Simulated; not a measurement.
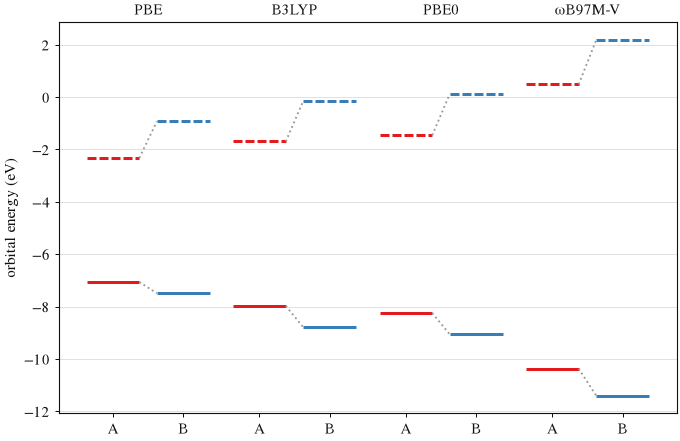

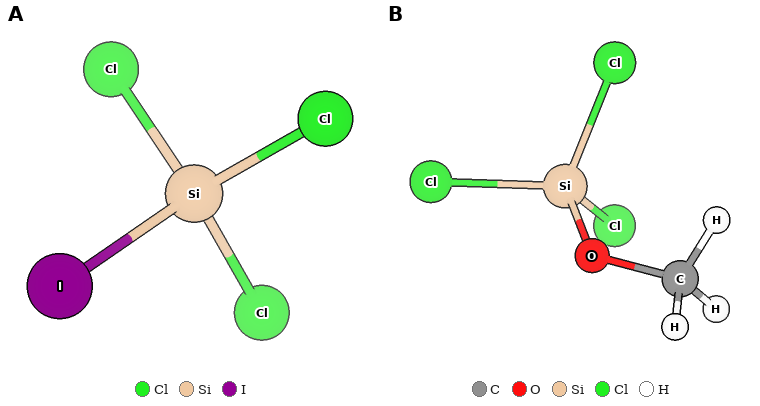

One change: A, SiICl₃ (SMILES Cl[Si](Cl)(Cl)I), becomes B, CH₃Cl₃OSi (SMILES CO[Si](Cl)(Cl)Cl). I on Si is replaced by CH₃O (bound through O). HOMO (solid) and LUMO (dashed) computed in def2-TZVPP at PBE0-D4/def2-TZVP geometries, both minima by their frequencies, gas phase. Empty levels above zero depend strongly on the basis.

**What does the change do to HOMO and LUMO?**

PBE: the HOMO falls by 0.43 eV, the LUMO rises by 1.40 eV, and the separation goes from 4.74 to 6.57 eV. B3LYP: the HOMO falls by 0.82 eV, the LUMO rises by 1.55 eV, and the separation goes from 6.28 to 8.65 eV. PBE0: the HOMO falls by 0.82 eV, the LUMO rises by 1.58 eV, and the separation goes from 6.79 to 9.19 eV. ωB97M-V: the HOMO falls by 1.03 eV, the LUMO rises by 1.69 eV, and the separation goes from 10.86 to 13.58 eV.

**Do the functionals agree on the effect?**

They agree on the direction for both levels; the HOMO shift lies between −1.03 and −0.43 eV and the LUMO shift between 1.40 and 1.69 eV, while the separations themselves differ by up to 7.0 eV between functionals.

Note: core potentials past krypton; spin-orbit coupling is left out, and with I it can shift these values.
